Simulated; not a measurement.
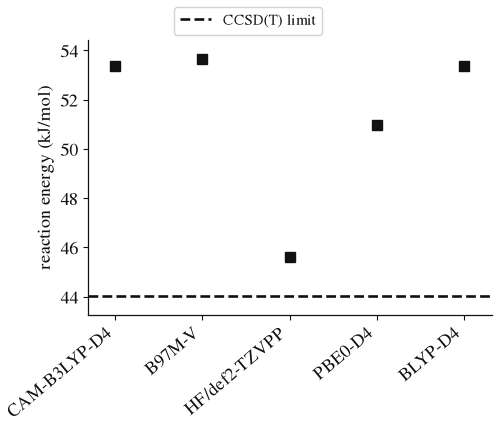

Electronic reaction energy of GeHF ([F][GeH]) [singlet] + InH₂Cl ([Cl][InH2]) → GeH₂ ([GeH2]) [singlet] + InHClF ([F][InH][Cl]) (SMILES in brackets) at several levels (functionals in def2-TZVPP unless a basis is named), isolated molecules at PBE0-D4 triple-zeta geometries, minima by their frequencies, no zero-point or thermal terms. The line is frozen-core CCSD(T) at the basis limit (MP2 extrapolated from triple and quadruple zeta, plus CCSD(T) less MP2 in a smaller set). Core potentials past Kr.

### Which level comes closest to the line (CCSD(T) limit), and which misses most?

Closest HF/def2-TZVPP (45.6 kJ/mol), against 44.0 kJ/mol; farthest B97M-V (53.7 kJ/mol).

### What range do the values span, the line included?

From 44.0 kJ/mol (CCSD(T) limit) to 53.7 kJ/mol (B97M-V).

Note: no scalar relativity up to krypton; outer-core shells are correlated without core-valence functions, which makes the correlated values less sure; spin-orbit coupling is left out, and with In it can shift these values.
